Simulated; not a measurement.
# Simulated STM of Re(0001)-(√3×√3)R30°-Ce, hcp site, part 2 of 4

Wanted: filled- and empty-state images of Re(0001)-(√3×√3)R30°-Ce, hcp site.

Plane-wave DFT, LDA, built-in PAW (the session's first sound run).

So far, work function, upper face (eV): step 2 (relaxation) 2.89.

### Step 3. Band densities for the images

This step: plane-wave DFT, LDA, built-in PAW; Tersoff-Hamann images.

In the Tersoff-Hamann model the current follows the density of the states between the Fermi level and the bias, at the tip's place. That density is a faint tail, so the mesh is dense, empty bands are added and converged tightly, and narrow windows give the spectrum.

The input, input.yaml:

```yaml
crystal:
  lattice:
    - [4.7804602289, 0.0, 0.0]
    - [2.3902301144, 4.14, 0.0]
    - [0.0, 0.0, 26.9368537587]
  atoms:
    - { symbol: Re, position: [0.0, 0.3333333333, 0.3155528139] }
    - { symbol: Re, position: [0.3333333333, 0.6666666667, 0.3155528139] }
    - { symbol: Re, position: [0.6666666667, 0.0, 0.3155528139] }
    - { symbol: Re, position: [-1.7e-09, 0.0, 0.3982907616] }
    - { symbol: Re, position: [0.333333335, 0.3333333317, 0.3982907616] }
    - { symbol: Re, position: [0.6666666667, 0.6666666683, 0.3982907616] }
    - { symbol: Re, position: [0.0, 0.3333333333, 0.479742226] }
    - { symbol: Re, position: [0.3333333333, 0.6666666667, 0.479742226] }
    - { symbol: Re, position: [0.6666666667, 0.0, 0.4833539895] }
    - { symbol: Re, position: [0.0107584051, 0.0, 0.5594574702] }
    - { symbol: Re, position: [0.3225749282, 0.3440917385, 0.5594574702] }
    - { symbol: Re, position: [0.6666666667, 0.6559082615, 0.5594574702] }
    - { symbol: Ce, position: [0.6666666667, 1.0, 0.6375891014] }
kpoints:
  mp_grid: { grid: [18, 18, 1] }
hamiltonian:
  xc: lda
scf:
  occupations: { method: fermi_dirac, width: 0.05 }
  convergence: { dr2_threshold: 1.0e-09 }
  n_extra_bands: 26
efield:
  axis: 3
  dipole_correction: true
  ramp_position: 0.97
  ramp_width: 0.06
output:
  band_densities:
    - { e_range: [-0.05, 0] }
    - { e_range: [-0.4, 0] }
    - { e_range: [-1.2, 0] }
    - { e_range: [0, 0.05] }
    - { e_range: [0, 0.4] }
    - { e_range: [0, 1.2] }
    - { e_range: [-2.0, -1.8] }
    - { e_range: [-1.8, -1.6] }
    - { e_range: [-1.6, -1.4] }
    - { e_range: [-1.4, -1.2] }
    - { e_range: [-1.2, -1.0] }
    - { e_range: [-1.0, -0.8] }
    - { e_range: [-0.8, -0.6] }
    - { e_range: [-0.6, -0.4] }
    - { e_range: [-0.4, -0.2] }
    - { e_range: [-0.2, 0.0] }
    - { e_range: [0.0, 0.2] }
    - { e_range: [0.2, 0.4] }
    - { e_range: [0.4, 0.6] }
    - { e_range: [0.6, 0.8] }
    - { e_range: [0.8, 1.0] }
    - { e_range: [1.0, 1.2] }
    - { e_range: [1.2, 1.4] }
    - { e_range: [1.4, 1.6] }
    - { e_range: [1.6, 1.8] }
    - { e_range: [1.8, 2.0] }
  band_residual_tolerance: 0.0001
  dos: { projected: true, e_range: [-5, 4] }
  write_potential: true
  write_density: true
  volumetric_format: npy
```

Command:

```console
> dft run input.yaml --threads 4 --pin off --max-ram 12288MiB --backend cpu --events-out ev --progress --plain --runs-dir out
```

Numbers of over 12 decimals in the logs are rounded to 6 here.

What it wrote:

```text
Ce: projections on atomic orbitals take those of the free atom [Kr 4d10] 4f1 5s2 5p6 5d1 6s2, of charge +0.00 (hamiltonian.pseudopotentials.projection_atoms); the dataset's partial waves leave at most 1.4e-5 of an orbital's norm unspanned inside its sphere
[...]
Crystal: 13 atoms, lattice volume = 533.110 Å³
Basis set: ecut = 420 eV, 10261 PW (Γ)
Bands: 122, of which v1, the nominal top of the filled ones, is band 96 counted from 1 (95 counted from 0)
Symmetry: 6 space group operations
[...]
k-points: 37 of 324 (time reversal used)
[...]
SCF iter   1: F=—  HF=-133682.483734 eV  |F-HF|=—  |Δ(HF+E_count)|=         —  Δρ=9.14e-3  dr2=1.19e0  ethr=1.77e-3  p=0.259 e·Å  D=8.81e-2 V/Å  ΔV_dip=-2.37 eV  dr2_dipole=8.98e-2  V_vac-E_F(+/−)=2.96/5.33 eV  ⟨swp⟩=9.4  Hψ=21715  notcnv=0  defer=106
[...]
SCF iter  12: F=-133682.418833 eV  HF=-133682.418833 eV  |F-HF|=1.25e-9  |Δ(HF+E_count)|=  4.95e-10  Δρ=1.67e-7  dr2=8.33e-10  ethr=1.00e-12  p=0.272 e·Å  D=9.22e-2 V/Å  ΔV_dip=-2.48 eV  dr2_dipole=2.74e-10  V_vac-E_F(+/−)=2.86/5.35 eV  ⟨swp⟩=20.5  Hψ=16864  notcnv=0
SCF 1 converged in 12 iterations: F = -133682.418833 eV  dr2 = 8.33e-10
[...]
NSCF: frozen V_eff on 37 k-points
efield: sawtooth ramp at fractional position 0.9700 (kept from the solve that this one continues, or follows in the run), width 0.0600; the density the first Hamiltonian is built on has a dipole p = 0.272 e·Å; the dipole correction subtracts the counter field D = 9.22e-2 V/Å, which shifts the + side's vacuum level by -2.48 eV against the − side's; the planar-averaged density in the ramp window peaks in size at 8.0e-7 e/Å³
[...]
SCF converged after 12 iterations
Free energy (F): -133682.418833 eV
[...]
Internal energy: -133682.293877 eV  (E = F + TS)
E sigma→0 (E₀):  -133682.356355 eV
Entropy (-TS):   -0.124956 eV (-9.612 meV/atom)
Fermi energy:    6.285509 eV
Dipole field:    D = 0.092163 V/Å  (p = 0.271527 e·Å, saw-weighted, corrected)
Work function:   Φ+ = 2.8639 eV   Φ− = 5.3465 eV
[...]
--- Band table (eV; the first three rows and the last of 37) ---
  k-point 0: bands = [... 92 lower, 5.2640, 5.3532, 5.9983, 5.9983, 6.2714, 6.2714, 6.4220, 6.6148, ... 22 higher]
  k-point 1: bands = [... 92 lower, 5.2965, 5.4157, 5.9651, 5.9846, 6.2501, 6.2667, 6.3754, 6.6130, ... 22 higher]
  k-point 2: bands = [... 92 lower, 5.3902, 5.4627, 5.8779, 5.9417, 6.1571, 6.2666, 6.2696, 6.6012, ... 22 higher]
  k-point 36: bands = [... 92 lower, 5.7929, 5.9417, 6.4254, 6.4254, 6.5079, 6.6104, 6.6597, 6.6606, ... 22 higher]
--- Band densities, each state counted as filled ---
  window                                       electrons  max residual (eV)  cut levels
  e_range: [-0.05, 0]                           1.086420             3.8e-6           0
  e_range: [-0.4, 0]                            4.759259             3.8e-6           0
  e_range: [-1.2, 0]                           18.018519             3.8e-6           0
  e_range: [0, 0.05]                            0.666667             7.6e-6           0
  e_range: [0, 0.4]                            12.098765             4.9e-5           0
  e_range: [0, 1.2]                            25.555556             4.2e-5           0
  e_range: [-2, -1.8]                           3.043210             1.4e-6           0
  e_range: [-1.8, -1.6]                         3.086420             1.4e-6           0
  e_range: [-1.6, -1.4]                         5.598765             1.3e-6           0
  e_range: [-1.4, -1.2]                         4.166667             1.9e-6           0
  e_range: [-1.2, -1]                           3.438272             2.6e-6           0
  e_range: [-1, -0.8]                           3.777778             2.5e-6           0
  e_range: [-0.8, -0.6]                         2.617284             2.3e-6           0
  e_range: [-0.6, -0.4]                         3.425926             2.3e-6           0
  e_range: [-0.4, -0.2]                         1.820988             2.4e-6           0
  e_range: [-0.2, 0]                            2.938272             3.8e-6           0
  e_range: [0, 0.2]                             2.716049             2.4e-5           0
  e_range: [0.2, 0.4]                           9.382716             4.9e-5           0
  e_range: [0.4, 0.6]                           6.061728             4.7e-5           0
  e_range: [0.6, 0.8]                           2.858025             3.1e-5           0
  e_range: [0.8, 1]                             2.314815             2.9e-5           0
  e_range: [1, 1.2]                             2.222222             3.0e-5           0
  e_range: [1.2, 1.4]                           2.450617             3.4e-5           0
  e_range: [1.4, 1.6]                           1.993827             3.4e-5           0
  e_range: [1.6, 1.8]                           2.376543             2.2e-6           0
  e_range: [1.8, 2]                             2.135802             3.2e-6           0
```

Run time: 4.3 min. Hardware: 4 threads of Arm Neoverse V1, shared host; peak memory 3.2 GiB.

The column dr2 measures how far the density is from self-consistency, as an energy; F and HF (Harris–Foulkes) agree once it is small.

Numbers from this step:

| Item | Value |
| --- | --- |
| energy at zero smearing | -133682.3564 eV |
| work function, upper face | 2.864 eV |
| work function, lower face | 5.347 eV |
| dipole along the normal | 0.2715 e·Å |
| decay constant at -0.05 V | 0.8217 Å⁻¹ |
| decay constant at -0.4 V | 0.8671 Å⁻¹ |
| decay constant at -1.2 V | 0.8943 Å⁻¹ |
| decay constant at +0.05 V | 0.8456 Å⁻¹ |
| decay constant at +0.4 V | 0.8438 Å⁻¹ |
| decay constant at +1.2 V | 0.7835 Å⁻¹ |
| step between the vacuum levels | -2.483 eV |

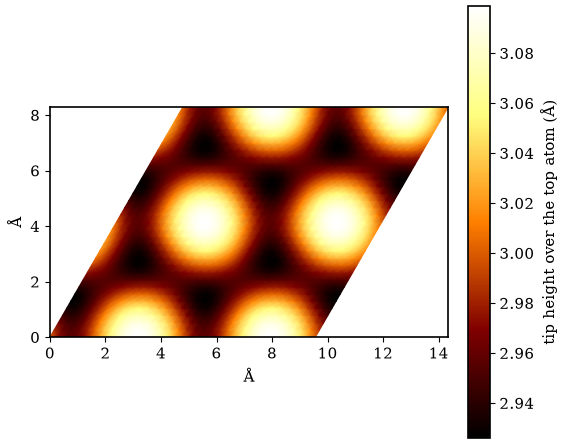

Tip height over the top atom over a1 and a2. Constant current at the density 9.782e-05 e/Å^3, sample bias +0.05 V. The cell is repeated, with its origin at the lower left corner.

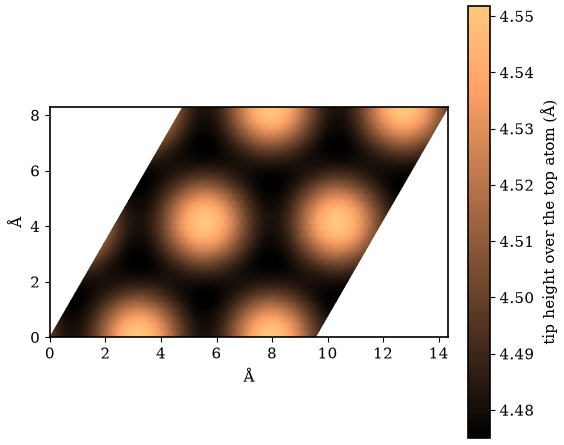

Tip height over the top atom over a1 and a2. Constant current at the density 1.297e-04 e/Å^3, sample bias +0.4 V. The cell is repeated, with its origin at the lower left corner.

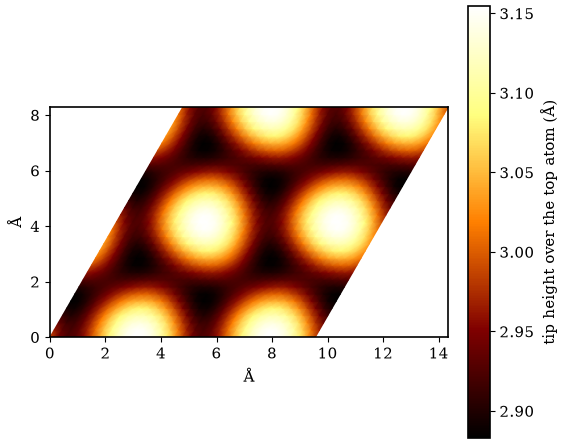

Tip height over the top atom over a1 and a2. Constant current at the density 3.927e-04 e/Å^3, sample bias -0.4 V. The cell is repeated, with its origin at the lower left corner.

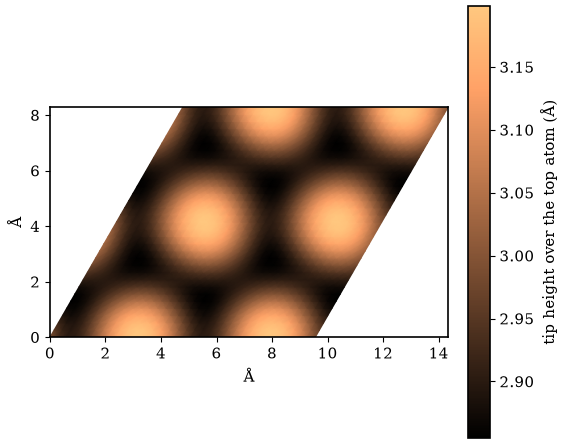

Tip height over the top atom over a1 and a2. Constant current at the density 1.335e-03 e/Å^3, sample bias -1.2 V. The cell is repeated, with its origin at the lower left corner.

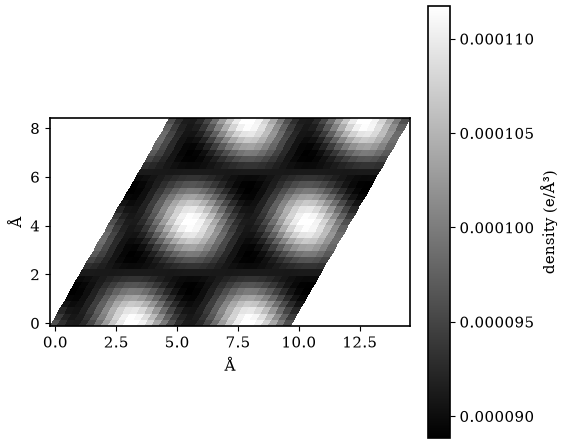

Density over a1 and a2. Constant height 4.5 Å over the top atom, sample bias -1.2 V. The cell is repeated, with its origin at the lower left corner.

Local density of states 4 A over the top atom against energy, zero at the Fermi level; values in e/(Å³ eV):

```csv
energy (eV),mean over the cell,over Ce (atom 13)
-1.90,1.4e-5,2.5e-5
-1.70,1.6e-5,2.5e-5
-1.50,1.2e-4,1.7e-4
-1.30,1.1e-4,1.6e-4
-1.10,5.6e-5,7.9e-5
-0.90,5.0e-4,6.0e-4
-0.70,1.2e-4,1.4e-4
-0.50,1.6e-4,2.3e-4
-0.30,1.4e-4,1.9e-4
-0.10,2.3e-4,2.5e-4
-0.03,4.5e-4,4.4e-4
0.03,3.9e-4,4.2e-4
0.10,5.0e-4,5.5e-4
0.30,0.00104,0.00122
0.50,5.0e-4,3.4e-4
0.70,4.1e-4,3.9e-4
0.90,9.3e-4,0.00101
1.10,9.4e-4,8.6e-4
1.30,0.00683,0.00740
1.50,0.00215,0.00226
1.70,0.00181,0.00156
1.90,0.00417,0.00474
```

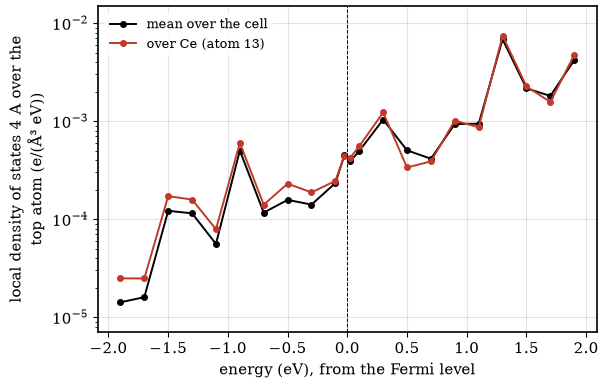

Local density of states 4 A over the top atom, plotted against energy.

States from 0 to 1.2 eV. The planar mean of the window's density by height over the top atom:

```csv
height over the top atom (Å),planar mean of the window's density (e/Å³)
1.50,0.0328
1.75,0.0227
2.00,0.0160
2.25,0.0113
2.50,0.00802
2.75,0.00564
3.00,0.00394
3.25,0.00273
3.50,0.00187
3.75,0.00128
4.00,8.6e-4
4.25,5.8e-4
4.50,3.9e-4
4.75,2.6e-4
5.00,1.7e-4
5.25,1.1e-4
5.50,7.5e-5
5.75,4.9e-5
6.00,3.2e-5
6.25,2.1e-5
6.50,1.4e-5
6.75,9.1e-6
7.00,6.0e-6
7.25,3.9e-6
```

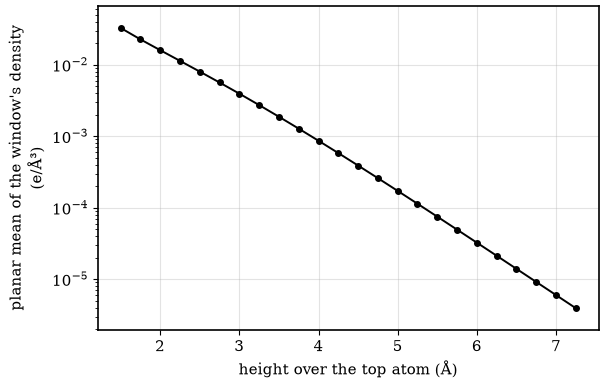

Planar mean of the window's density against height over the top atom.

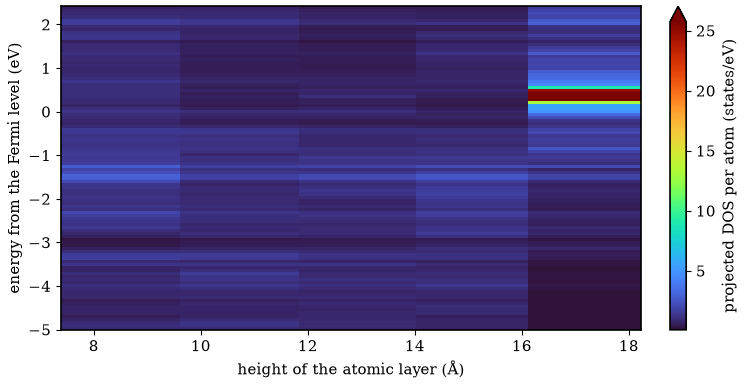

Projected DOS per atom over height of the atomic layer and energy from the Fermi level. Layers: Re3 Re3 Re3 Re3 Ce from below.

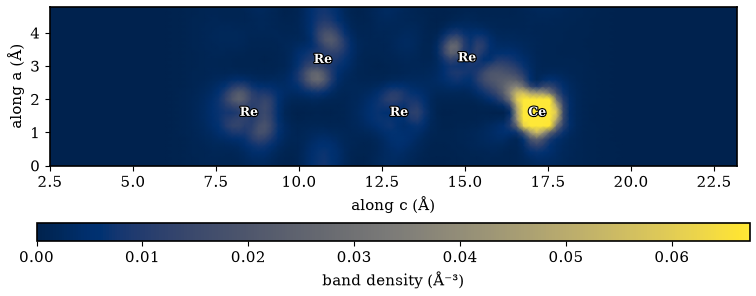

Band density in the ca plane at fractional y = 0.000, with atoms of Re and Ce within 0.2 Å of it. The map starts off the cell's origin, so that atoms lie inside it. The far vacuum is left out of the map.

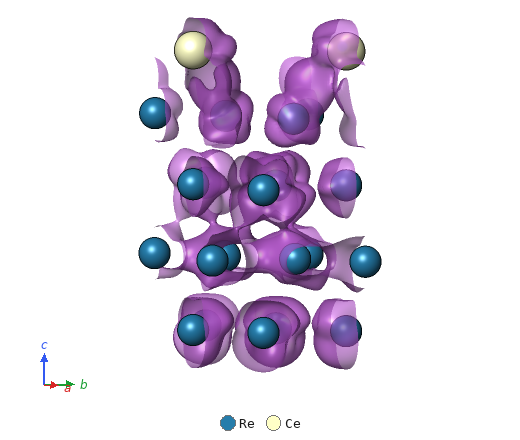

Surface of band density = 0.0043 Å⁻³, which holds about 70 % of the integral of its size.

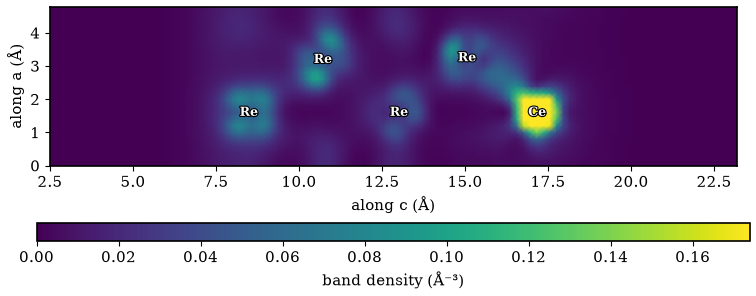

Band density in the ca plane at fractional y = 0.000, with atoms of Re and Ce within 0.2 Å of it. The map starts off the cell's origin, so that atoms lie inside it. The far vacuum is left out of the map.

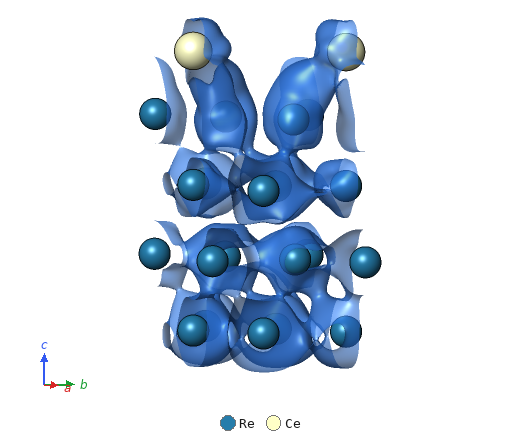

Surface of band density = 0.017 Å⁻³, which holds about 70 % of the integral of its size.

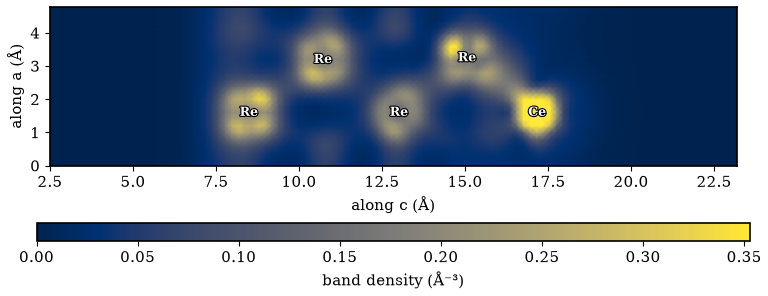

Band density in the ca plane at fractional y = 0.000, with atoms of Re and Ce within 0.2 Å of it. The map starts off the cell's origin, so that atoms lie inside it. The far vacuum is left out of the map.

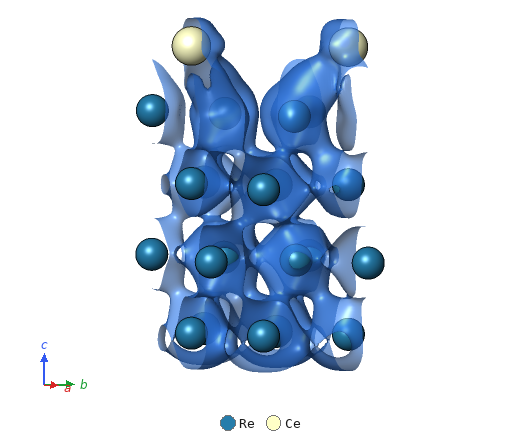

Surface of band density = 0.066 Å⁻³, which holds about 70 % of the integral of its size.

By hand: a state at energy E under a flat barrier decays with κ = 0.512 √(barrier in eV) Å⁻¹. For the window at +0.05 V the mean barrier is 2.86 − (+0.03) = 2.84 eV, so κ = 0.86 Å⁻¹ for states at the zone centre; the fit gives 0.85 Å⁻¹. The two agree.

Over the biases and setpoints the corrugation runs from 0.0081 to 0.35 Å.

[end of part 2 of 4]

[Logs are printed without paths, hosts, clocks, repeated set-up lines and the standing remarks that a program may print on its own settings, such as how far it seeks lower states.]

[Hosts, paths, dates, database ids (printed as entryN), source tags and the programs' standing remarks are cut or masked in the printed files.]
